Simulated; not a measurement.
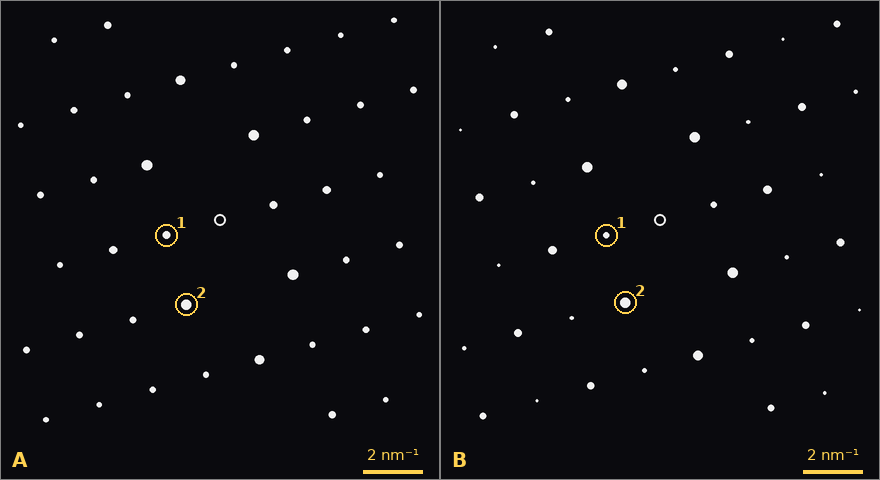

Kinematic electron diffraction patterns (300 kV, B = 0.5 Å², same scale) along [010] of the run's own cell, for the start and the end of one relaxation of BiN with DFT PBE, scalar-relativistic, plane waves, PAW. k mesh 8×8×6. The start is a generated model structure, and the relaxation ends in the nearest stationary point of its symmetry, not necessarily the ground state. Spot 1 is 0 0 -1 and spot 2 is -1 0 -1 in both.

Start structure:

```
Bi N
1.0
     4.18124    0.00000    0.00000
     0.00000    4.18124    0.00000
     0.00000    0.00000    5.26871
Bi N
2 2
Cartesian
  2.0906 0.0000 1.2476
  0.0000 2.0906 4.0211
  0.0000 0.0000 0.0000
  2.0906 2.0906 0.0000
```

Which pattern belongs to the start structure, and which to the relaxed one?

Answer. B is the start: its cell gives d(1) = 5.269 Å, d(2) = 3.275 Å and an angle of 51.6°. A is the relaxed structure, with d(1) = 5.312 Å (+0.8 %), d(2) = 3.222 Å (-1.6 %) and 52.7°.

Name reflections whose intensity changes strongly on relaxation.

Answer. 0 0 3 goes from 0.14 to 11 % of the strongest spot; 1 0 -2 goes from 1.6 to 16 % of the strongest spot; 0 0 1 goes from 10 to 31 % of the strongest spot.

Summarise the relaxation behind the change.

Answer. The volume changed by -5.3 % to 21.81 Å³ an atom; with the mean shift removed, the atoms moved by up to 0.15 Å relative to the cell; the space group stayed P4/nmm (No. 129); the free energy fell by 140 meV an atom. Relaxed cell: a = 4.052 Å, b = 4.052 Å, c = 5.312 Å, α = 90.00°, β = 90.00°, γ = 90.00°.

Run time: the PBE cell relaxation behind this (4 atoms in its input) took 33 s of wall time on 2 threads of Arm Neoverse V2, with a peak memory of 0.42 GiB. The command was `dft run input.yaml --threads 2 --pin off --max-ram 2662MiB --backend cpu --events-out ev --progress --plain --runs-dir out`. The host was shared with other jobs. The program was a development build.
